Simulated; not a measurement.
# Run report: AlWH$_{8}$ClO$_{2}$, geometry relaxation (part 1 of 2)

AlWH$_{8}$ClO$_{2}$, computed with RKS PBE0-D4/def2-SVP.

The input holds or restrains some coordinates. It belongs to a series of runs on one base structure; here: pulled along the bonds that form and break, towards end B. Figures and captions count atoms from 1; the log counts them from 0 in places.

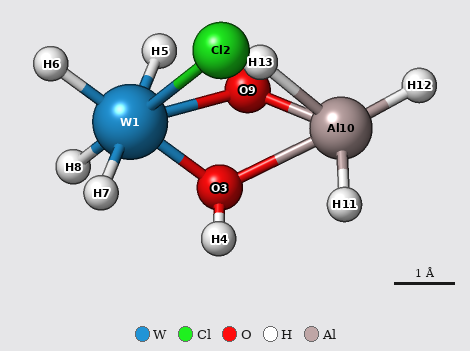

The input geometry (ball-and-stick view, seen on its broad side; atoms are numbered from 1 in the order of the input). Sticks mark near contacts. Bond lengths as drawn: Al–H 1.56 to 1.90 Å, Al–O 1.78 to 2.28 Å, Cl–W 2.74 Å, H–O 1.01 Å, H–W 1.72 Å and O–W 1.94 to 2.24 Å.

**Summary**

- outcome: converged under the restraints of the input
- total energy: −25150.3882 eV
- mean-field energy: −25150.0744 eV
- largest force (length of the vector) at the end, held atoms and coordinates included: 2.459 eV/Å
- hardware: 4 threads of Intel Xeon (Granite Rapids), 32 GiB of memory available, shared host
- wall time: 36 s (CPU time 2.2 min)
- peak memory: 0.42 GiB

**Input**
```yaml
crystal:
  periodic: [false, false, false]
  atoms:
    - { symbol: W, position_ang: [0.0, 0.0, 0.0] }
    - { symbol: Cl, position_ang: [0.0, 0.0, 2.74] }
    - { symbol: O, position_ang: [1.94, 0.0, 0.0] }
    - { symbol: H, position_ang: [2.2771, -0.9519, -0.0197] }
    - { symbol: H, position_ang: [0.0, 1.72, 0.0] }
    - { symbol: H, position_ang: [-1.72, 0.0, 0.0] }
    - { symbol: H, position_ang: [0.0, -1.72, 0.0] }
    - { symbol: H, position_ang: [0.0, 0.0, -1.72] }
    - { symbol: O, position_ang: [1.4721, 1.5335, 0.7063] }
    - { symbol: Al, position_ang: [2.9226, 1.1852, 1.6775] }
    - { symbol: H, position_ang: [3.4691, -0.2732, 1.7677] }
    - { symbol: H, position_ang: [3.6472, 2.3382, 2.4384] }
    - { symbol: H, position_ang: [1.039, 1.0824, 1.9242] }
basis:
  gaussian: { orbitals: def2-SVP }
hamiltonian:
  xc: pbe0
  dispersion: d4
relax:
  f_tol: 0.15
  max_steps: 25
  restrain:
    - { distance: [0, 8], at: 1.94, k: 30.0 }
    - { distance: [12, 1], at: 1.37, k: 30.0 }
    - { distance: [0, 1], at: 3.59, k: 30.0 }
    - { distance: [12, 8], at: 2.21, k: 30.0 }
```

Run as:
```bash
dft run input.yaml --threads 4 --pin off --max-ram 5120MiB --backend cpu --events-out ev --progress --plain --runs-dir out
```

**The program's output**
```
The last accepted step is kept in [file] (removed where the run ends without a failure and the disk answers)
Engine: dft, x86_64-unknown-linux-gnu
Functional definition: PBE0
  parameter a = 0.25
  parameter kappa = 0.804
  parameter beta = 0.06672455060314922
  exchange = (1 - a)*pbe_x(kappa = kappa, mu = beta*pi^2/3) + a*exact_x
  correlation = pbe_c(beta = beta)
1413 factors; integrals over basis functions are off by at most 3.7e-4 eV
mean field evaluation 1: about -25128.2121 eV, gradient 7.6e1 eV
mean field evaluation 2: about -24895.1957 eV, gradient 3.0e2 eV
mean field evaluation 4: about -25138.7973 eV, gradient 2.2e1 eV
mean field evaluation 8: about -25140.0928 eV, gradient 6.5e-1 eV
mean field evaluation 16: about -25140.1716 eV, gradient 4.5e-2 eV
mean field evaluation 32: about -25140.1718 eV, gradient 9.4e-5 eV
mean field -25140.17178025 eV, -923.8842723039 hartree, gradient 1.4e-5 eV, S^2 0.000000; 2 other end points of the search recorded, 0 dependent functions left out
the calculation of the forces begins
reference -25140.17183201 eV, -923.8842742058 hartree; 34, 34 occupied and 102, 102 virtual orbitals, 1413 factors
relax step   1: F+E_penalty+E_count = -25140.50656509 eV  Δ(F+E_penalty+E_count) = +0.000e0 eV  max|allowed force component| = 1.102e1 eV/Å  E_restraint = 24.50672871 eV  max|allowed force component, restraints' pulls added| = 2.568e1 eV/Å  Δτ_max = 0.0000 Å  (86 SCF iters, accepted)
  distance W 0 - O 8 = 2.2400 Å
  distance H 12 - Cl 1 = 1.7078 Å
  distance W 0 - Cl 1 = 2.7400 Å
  distance H 12 - O 8 = 1.3691 Å
these checks for a lower state are left out or cut short: starts, cluster_reference, orbital_swaps, neighbouring_geometries, increment
1413 factors; integrals over basis functions are off by at most 3.7e-4 eV
mean field -25141.88695951 eV, -923.9473039789 hartree, gradient 2.5e-5 eV, S^2 0.000000; 0 other end points of the search recorded, 0 dependent functions left out
[... from here on the field's lines of each further geometry are left out, up to the last ...]
relax step   2: F+E_penalty+E_count = -25142.21786906 eV  Δ(F+E_penalty+E_count) = -1.711e0 eV  max|allowed force component| = 6.910e0 eV/Å  E_restraint = 10.75690249 eV  max|allowed force component, restraints' pulls added| = 1.856e1 eV/Å  Δτ_max = 0.1948 Å  (54 SCF iters, accepted)
relax step   3: F+E_penalty+E_count = -25143.44826367 eV  Δ(F+E_penalty+E_count) = -1.230e0 eV  max|allowed force component| = 4.176e0 eV/Å  E_restraint = 2.80045727 eV  max|allowed force component, restraints' pulls added| = 8.563e0 eV/Å  Δτ_max = 0.1948 Å  (45 SCF iters, accepted)
relax step   4: F+E_penalty+E_count = -25145.64677008 eV  Δ(F+E_penalty+E_count) = -2.199e0 eV  max|allowed force component| = 3.527e0 eV/Å  E_restraint = 0.12467629 eV  max|allowed force component, restraints' pulls added| = 3.527e0 eV/Å  Δτ_max = 0.1949 Å  (42 SCF iters, accepted)
relax step   5: F+E_penalty+E_count = -25147.10360638 eV  Δ(F+E_penalty+E_count) = -1.457e0 eV  max|allowed force component| = 1.469e0 eV/Å  E_restraint = 0.03992999 eV  max|allowed force component, restraints' pulls added| = 1.429e0 eV/Å  Δτ_max = 0.1949 Å  (42 SCF iters, accepted)
relax step   6: F+E_penalty+E_count = -25147.84187903 eV  Δ(F+E_penalty+E_count) = -7.383e-1 eV  max|allowed force component| = 1.039e0 eV/Å  E_restraint = 0.01712441 eV  max|allowed force component, restraints' pulls added| = 1.039e0 eV/Å  Δτ_max = 0.1950 Å  (44 SCF iters, accepted)
relax step   7: F+E_penalty+E_count = -25148.18423226 eV  Δ(F+E_penalty+E_count) = -3.424e-1 eV  max|allowed force component| = 1.494e0 eV/Å  E_restraint = 0.00293767 eV  max|allowed force component, restraints' pulls added| = 1.319e0 eV/Å  Δτ_max = 0.1949 Å  (41 SCF iters, accepted)
relax step   8: F+E_penalty+E_count = -25148.43835014 eV  Δ(F+E_penalty+E_count) = -2.541e-1 eV  max|allowed force component| = 1.564e0 eV/Å  E_restraint = 0.00976178 eV  max|allowed force component, restraints' pulls added| = 1.331e0 eV/Å  Δτ_max = 0.1950 Å  (36 SCF iters, accepted)
relax step   9: F+E_penalty+E_count = -25148.81429349 eV  Δ(F+E_penalty+E_count) = -3.759e-1 eV  max|allowed force component| = 1.378e0 eV/Å  E_restraint = 0.04016694 eV  max|allowed force component, restraints' pulls added| = 7.163e-1 eV/Å  Δτ_max = 0.1960 Å  (40 SCF iters, accepted)
relax step  10: F+E_penalty+E_count = -25149.23050767 eV  Δ(F+E_penalty+E_count) = -4.162e-1 eV  max|allowed force component| = 2.140e0 eV/Å  E_restraint = 0.06807539 eV  max|allowed force component, restraints' pulls added| = 9.298e-1 eV/Å  Δτ_max = 0.1952 Å  (41 SCF iters, accepted)
relax step  11: F+E_penalty+E_count = -25149.73140760 eV  Δ(F+E_penalty+E_count) = -5.009e-1 eV  max|allowed force component| = 2.229e0 eV/Å  E_restraint = 0.15202038 eV  max|allowed force component, restraints' pulls added| = 9.068e-1 eV/Å  Δτ_max = 0.1978 Å  (43 SCF iters, accepted)
relax step  12: F+E_penalty+E_count = -25150.02572573 eV  Δ(F+E_penalty+E_count) = -2.943e-1 eV  max|allowed force component| = 2.121e0 eV/Å  E_restraint = 0.16869118 eV  max|allowed force component, restraints' pulls added| = 3.667e-1 eV/Å  Δτ_max = 0.1931 Å  (41 SCF iters, accepted)
relax step  13: F+E_penalty+E_count = -25150.20944193 eV  Δ(F+E_penalty+E_count) = -1.837e-1 eV  max|allowed force component| = 1.786e0 eV/Å  E_restraint = 0.17299868 eV  max|allowed force component, restraints' pulls added| = 3.754e-1 eV/Å  Δτ_max = 0.1950 Å  (36 SCF iters, accepted)
relax step  14: F+E_penalty+E_count = -25150.28698083 eV  Δ(F+E_penalty+E_count) = -7.754e-2 eV  max|allowed force component| = 1.709e0 eV/Å  E_restraint = 0.13804438 eV  max|allowed force component, restraints' pulls added| = 4.227e-1 eV/Å  Δτ_max = 0.1925 Å  (34 SCF iters, accepted)
relax step  15: F+E_penalty+E_count = -25150.28906630 eV  Δ(F+E_penalty+E_count) = -2.085e-3 eV  max|allowed force component| = 1.646e0 eV/Å  E_restraint = 0.10614373 eV  max|allowed force component, restraints' pulls added| = 1.355e0 eV/Å  Δτ_max = 0.1935 Å  (34 SCF iters, accepted)
relax step  16: F+E_penalty+E_count = -25150.36227064 eV  Δ(F+E_penalty+E_count) = -7.320e-2 eV  max|allowed force component| = 1.551e0 eV/Å  E_restraint = 0.12777075 eV  max|allowed force component, restraints' pulls added| = 3.795e-1 eV/Å  Δτ_max = 0.1394 Å  (34 SCF iters, accepted)
relax step  17: F+E_penalty+E_count = -25150.33673470 eV  Δ(F+E_penalty+E_count) = +2.554e-2 eV  max|allowed force component| = 2.125e0 eV/Å  E_restraint = 0.12303527 eV  max|allowed force component, restraints' pulls added| = 9.458e-1 eV/Å  Δτ_max = 0.2000 Å  (39 SCF iters, rejected (line search))
the calculation of the forces begins
reference -25150.07438224 eV, -924.2481862146 hartree; 34, 34 occupied and 102, 102 virtual orbitals, 1413 factors
relax step  18: F+E_penalty+E_count = -25150.38810274 eV  Δ(F+E_penalty+E_count) = -2.583e-2 eV  max|allowed force component| = 1.691e0 eV/Å  E_restraint = 0.12858786 eV  max|allowed force component, restraints' pulls added| = 7.973e-2 eV/Å  Δτ_max = 0.0982 Å  (35 SCF iters, accepted)
  distance W 0 - O 8 = 1.8553 Å
  distance H 12 - Cl 1 = 1.3327 Å
  distance W 0 - Cl 1 = 3.5914 Å
  distance H 12 - O 8 = 2.2079 Å
1413 factors; integrals over basis functions are off by at most 8.2e-4 eV
mean field evaluation 192: about -25150.0743 eV, gradient 8.9e-2 eV
```

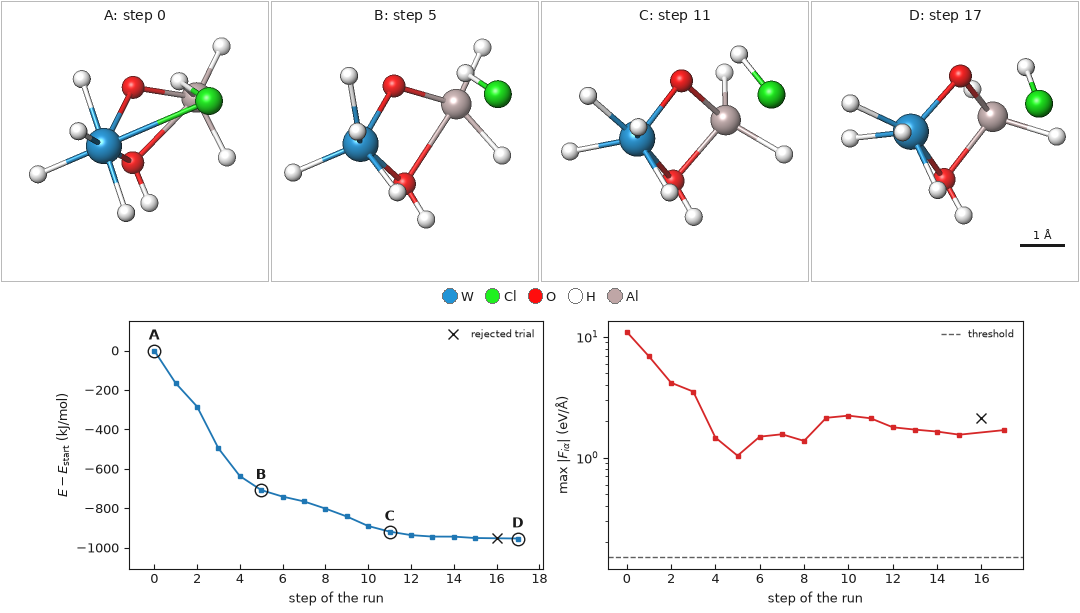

Frames of the restrained relaxation (ball-and-stick view, seen at a tilt) above the curves, on which the letters mark them (the first geometry is step 0 here and step 1 in the log).

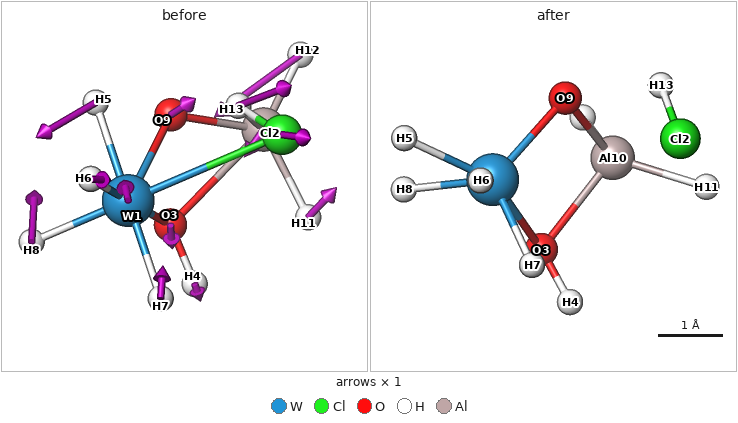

Before (left) and after (right) the restrained relaxation, at one scale (ball-and-stick view, seen at a tilt). The pink arrows give the displacements, at true length. H12 moves most after the best rigid fit: 1.80 Å. Largest moves by element: H 1.80 Å, Cl 0.84 Å, O 0.66 Å, W 0.62 Å, Al 0.55 Å. Among the contacts that change: Al10–H13 1.902 → 3.372 Å, W1–Cl2 2.740 → 3.591 Å, W1–O9 2.240 → 1.855 Å, Cl2–H13 1.708 → 1.333 Å. New bonds form: Cl2–H13 (1.71 → 1.33 Å). Bonds break: W1–Cl2 (2.74 → 3.59 Å). Among the angles that change: H5–W1–O9 46.8° → 112.9°, H5–W1–H7 180.0° → 114.8°, O3–W1–H5 90.0° → 145.1°. The energy falls by 953.4 kJ/mol in 17 geometry steps. Largest force component: 11 eV/Å at the start, 1.7 eV/Å at the end. The line search rejected the trial step at point 16 (counted from 0) and went back. (Atoms are counted from 1 in the order of the input.)

```
mean field -25150.07433488 eV, -924.2481844742 hartree, gradient 2.7e-5 eV, S^2 0.000000; 1 other end points of the search recorded, 0 dependent functions left out
the calculation of the forces begins
reference -25150.07438224 eV, -924.2481862146 hartree; 34, 34 occupied and 102, 102 virtual orbitals, 1413 factors
Total energy: -25150.38815009 eV, -924.2597169706 hartree
Atom 0 at     0.367383     0.468112    -0.050336 Å, force     1.037565     1.426963     1.691276 eV/Å
Atom 1 at    -0.397276    -0.292143     3.375405 Å, force     0.555024     0.989940    -0.181079 eV/Å
Atom 2 at     2.322009    -0.300968    -0.225023 Å, force     0.034291    -0.063972    -0.000235 eV/Å
Atom 3 at     2.466607    -1.241922    -0.064752 Å, force    -0.018353     0.067256     0.006508 eV/Å
Atom 4 at    -0.894058     1.261036    -0.863191 Å, force     0.023078    -0.007635     0.002083 eV/Å
Atom 5 at    -1.233554     0.031682     0.259159 Å, force    -0.001404     0.021742    -0.016178 eV/Å
Atom 6 at     0.090365    -1.173973     0.258427 Å, force    -0.018127     0.013115    -0.015552 eV/Å
Atom 7 at     0.711374     0.970739    -1.621072 Å, force     0.034732    -0.015918     0.014343 eV/Å
Atom 8 at     1.176455     1.529956     1.238080 Å, force    -1.088329    -1.463385    -1.648989 eV/Å
Atom 9 at     2.971909     0.877177     1.142093 Å, force    -0.041633     0.001883    -0.000483 eV/Å
Atom 10 at     3.289581    -0.047386     2.395215 Å, force     0.012319     0.030489    -0.011414 eV/Å
Atom 11 at     3.935880     1.982374     0.551960 Å, force    -0.014776    -0.002792    -0.010677 eV/Å
Atom 12 at     0.240425     0.849515     3.118434 Å, force    -0.514388    -0.997685     0.170398 eV/Å
Dipole moment:     0.021920    -0.297703    -0.227594 e Å
```

**Trajectory as extended XYZ (Å, eV, eV/Å), 17 of the 18 frames kept, from step=1 to step=18**
```
13
Properties=species:S:1:pos:R:3:forces:R:3 step=1 energy=-25140.50656
W     0.0000    0.0000    0.0000    6.2121   2.2171   1.8971
Cl    0.0000    0.0000    2.7400    0.5166   0.4216  -1.0917
O     1.9400    0.0000    0.0000    2.6946 -11.0190  -3.8070
H     2.2771   -0.9519   -0.0197    0.1246   0.5065  -0.7805
H     0.0000    1.7200    0.0000   -2.7026   1.6204  -0.9583
H    -1.7200    0.0000    0.0000   -0.5515  -0.2905  -0.0220
H     0.0000   -1.7200    0.0000   -1.6509  -1.1814  -0.3968
H     0.0000    0.0000   -1.7200   -0.2927   0.0488   0.3323
O     1.4721    1.5335    0.7063   -4.3245   7.1884   6.6891
Al    2.9226    1.1852    1.6775    1.0219  -0.2899  -0.6362
H     3.4691   -0.2732    1.7677    0.2176  -0.2895   0.3930
H     3.6472    2.3382    2.4384   -0.0570   0.3972  -0.0179
H     1.0390    1.0824    1.9242   -1.2081   0.6704  -1.6011
13
Properties=species:S:1:pos:R:3:forces:R:3 step=2 energy=-25142.21787
W     0.0987    0.0671   -0.1361    3.7032   2.2474   0.1302
Cl    0.0405    0.0408    2.9061    1.4908   1.2994  -1.5751
O     1.9765   -0.0735   -0.0402    2.2447  -6.9105  -2.1361
H     2.2894   -0.9822   -0.0297    0.7255  -1.1250  -0.3787
H    -0.0344    1.7461   -0.0153   -2.9022   0.9396   1.2376
H    -1.7167   -0.0028   -0.0020    0.6645  -0.2190   0.1922
H    -0.0202   -1.7273   -0.0065   -1.0639   0.4812   1.3243
H    -0.0025    0.0013   -1.7296   -0.1280   0.1392  -2.0443
O     1.4483    1.5870    0.6300   -2.8065   3.7317   3.6328
Al    2.9101    1.1872    1.6553    0.1526  -0.0993  -1.0495
H     3.4706   -0.2750    1.7720    0.1830  -0.1517   0.4152
H     3.6448    2.3411    2.4362   -0.1734   0.2670  -0.1154
H     0.9422    1.0044    2.0742   -2.0902  -0.6001   0.3669
```
